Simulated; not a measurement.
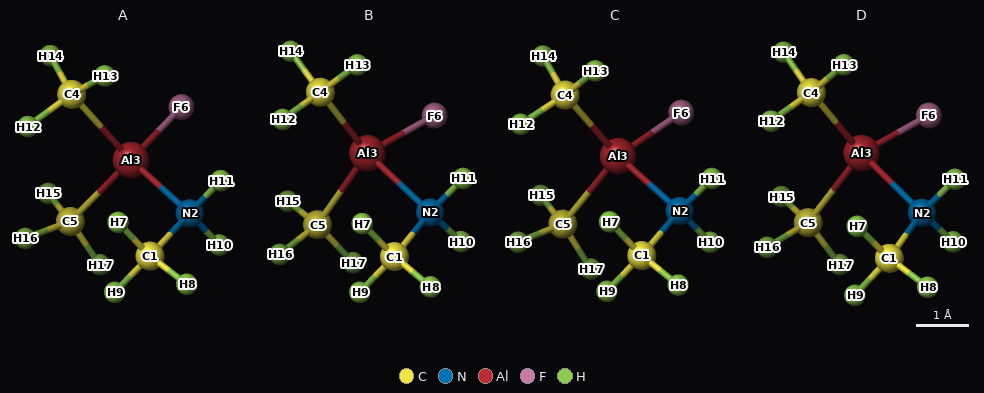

4 geometries from one relaxation of C3H11AlFN (coarse preliminary run), in shuffled order. Style: ball-and-stick. Shown from a free direction.

The start comes from a force field.

Method: RKS PBE-D4/def2-SVP. (force threshold 0.03 eV/Å; at most 200 steps)

> Put them in the order of the run, from the start to the converged end.

A, C, D, B. They are steps 0, 1, 3, 7, at +0.932 eV, +0.219 eV, +0.022 eV relative to the last. The largest move after the best rigid fit is that of H16, 0.36 Å. By element the largest moves are H 0.36 Å, F 0.28 Å, Al 0.25 Å, C 0.12 Å, N 0.11 Å. Some distances before and after: N2–Al3 1.921 → 2.079 Å, Al3–C4 2.091 → 1.978 Å, C4–H13 1.025 → 1.113 Å, Al3–F6 1.798 → 1.714 Å. Among the angles between lasting bonds that change: N2–Al3–F6 110.5° → 94.7°, C4–Al3–C5 109.9° → 122.3°, H13–C4–H14 116.0° → 106.0°. Over 7 geometry steps the energy falls by 0.932 eV. The largest force component goes from 4 to 0.022 eV/Å. The run took 15 s on 4 threads of Arm Neoverse V2, with other jobs on the host.
